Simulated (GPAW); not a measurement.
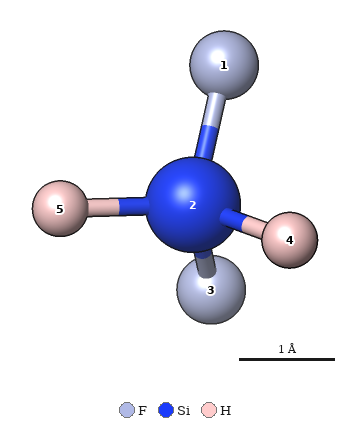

The structure as given in the input (ball-and-stick view, seen at a tilt; atoms are numbered from 1 in the order of the input).

# SiH₂F₂: solvation calculation

System: SiH₂F₂, SMILES F[SiH2]F.
Method: HCTH407/real-space grid, scalar-relativistic datasets, continuum, electrostatics alone, water's cavity solvent THF (GPAW 26.7.0).

The geometry comes from this level: GFN2-xTB.

### What the program printed
```
Electrostatic solvation energy: -2.41 kcal/mol
Dipole 1.912 D in gas, 2.256 D in solution
```

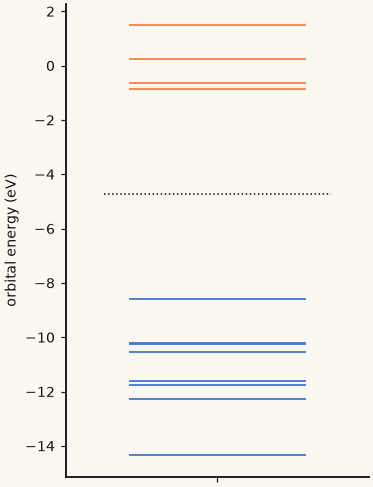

Orbital energies near the frontier; the dotted line parts filled from empty levels, and levels within 0.02 eV of each other stand side by side. Highest filled −8.60 eV, lowest empty −0.86 eV, 7.74 eV apart.

This output came from the following input.

### Input (run.py)
```python
import numpy as np
from ase import Atoms
from ase.units import Bohr, Debye, kcal, mol
from gpaw import GPAW, setup_paths
from gpaw.atom.configurations import parameters
from gpaw.atom.generator import Generator
from gpaw.solvation import EffectivePotentialCavity, GradientSurface, LinearDielectric, Power12Potential, SolvationGPAW
from gpaw.utilities.adjust_cell import adjust_cell

positions_bohr = np.array(
              [[ -1.977712,   0.988799,   1.854237],
               [ -0.020220,  -0.002211,  -0.209873],
               [  2.297397,  -0.955086,   1.461004],
               [ -1.121874,  -2.173450,  -1.437269],
               [  0.822409,   2.141948,  -1.668099]])
atoms = Atoms(["F", "Si", "F", "H", "H"], positions=positions_bohr * Bohr)
adjust_cell(atoms, 4.5, h=0.2)

for symbol in ["F", "H", "Si"]:
    Generator(symbol, xcname="HCTH407", scalarrel=True, nofiles=True, txt=None).run(**parameters[symbol])
setup_paths.insert(0, ".")

dft = GPAW(mode="fd",
           h=0.2,
           xc="HCTH407",
           occupations={"name": "fermi-dirac", "width": 0.02},
           maxiter=150,
           legacy_gpaw=True,
           txt="mol.txt")
atoms.calc = dft
e_gas = atoms.get_potential_energy()
mu_gas = np.linalg.norm(atoms.get_dipole_moment()) / Debye

# Dielectric constant of THF; cavity of the water model, electrostatics alone
solvent = dict(cavity=EffectivePotentialCavity(effective_potential=Power12Potential(atomic_radii={"H": 1.09}, u0=0.18),
                                               temperature=298.15, surface_calculator=GradientSurface()),
               dielectric=LinearDielectric(epsinf=7.43),
               interactions=[])
dft = SolvationGPAW(mode="fd",
                    h=0.2,
                    xc="HCTH407",
                    occupations={"name": "fermi-dirac", "width": 0.02},
                    maxiter=150,
                    txt="solvated.txt",
                    **solvent)
atoms.calc = dft
e_sol = atoms.get_potential_energy()
mu_sol = np.linalg.norm(atoms.get_dipole_moment()) / Debye
dg = (e_sol - e_gas) / (kcal / mol)
print(f"Electrostatic solvation energy: {dg:.2f} kcal/mol")
print(f'Dipole {mu_gas:.3f} D in gas, {mu_sol:.3f} D in solution')
```

Launch command:
```bash
python3 run.py
```

### Results in brief

```csv
quantity,value
outcome,converged
energy relative to the program's reference atoms,−23.8176 eV
HOMO,−8.60 eV
LUMO,−0.86 eV
dipole moment,2.26 D
hardware,"1 thread of Arm Neoverse V2, 24 GiB of memory available, shared host"
wall time,58 s
peak memory,0.7 GiB
```

### Notes

Further notes kept with the run: datasets made with stock radii, not tested.
